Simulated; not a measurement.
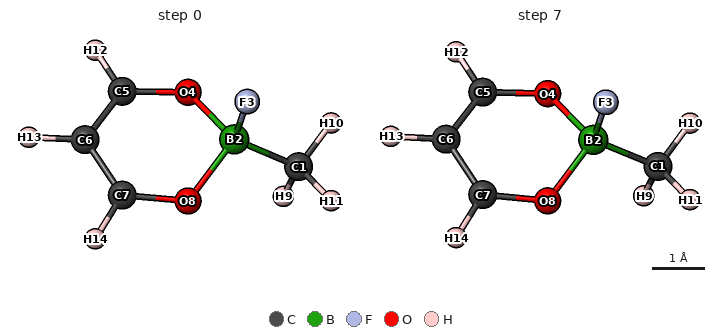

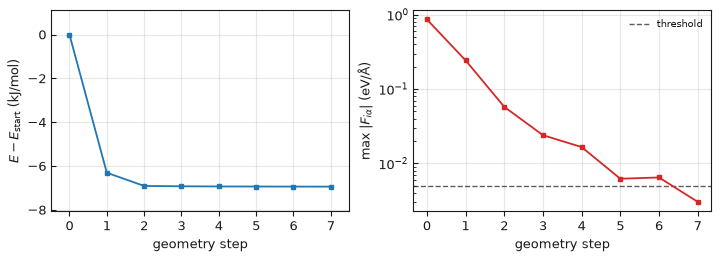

First and last geometry of a relaxation of C4H6BFO2, with the history of the run. A ball-and-stick model, seen at a tilt.

The start comes from PBE-D4/def2-SVP.

Computed with RKS PBE0-D4/def2-TZVP. (force threshold 0.005 eV/Å; at most 150 steps)

Q: Read the history and describe the run.

A: It converged. The energy falls by 6.94 kJ/mol in 7 geometry steps. The largest force component goes from 0.86 to 0.003 eV/Å. H13 moves most after the best rigid fit: 0.050 Å. By element the largest moves are H 0.050 Å, F 0.036 Å, O 0.029 Å, C 0.026 Å, B 0.026 Å. Some distances before and after: B2–O4 1.561 → 1.542 Å, C6–H13 1.096 → 1.079 Å, C5–C6 1.401 → 1.384 Å, C1–H10 1.109 → 1.093 Å. The run took 60 s on 4 threads of Arm Neoverse V2, on a shared host.

```tsv
step	E − E(0), kJ/mol	largest force component, eV/Å
0	0.00	0.8647
1	-6.30	0.2437
2	-6.91	0.0578
3	-6.92	0.0240
4	-6.93	0.0166
5	-6.93	0.0062
6	-6.94	0.0065
7	-6.94	0.0030
```
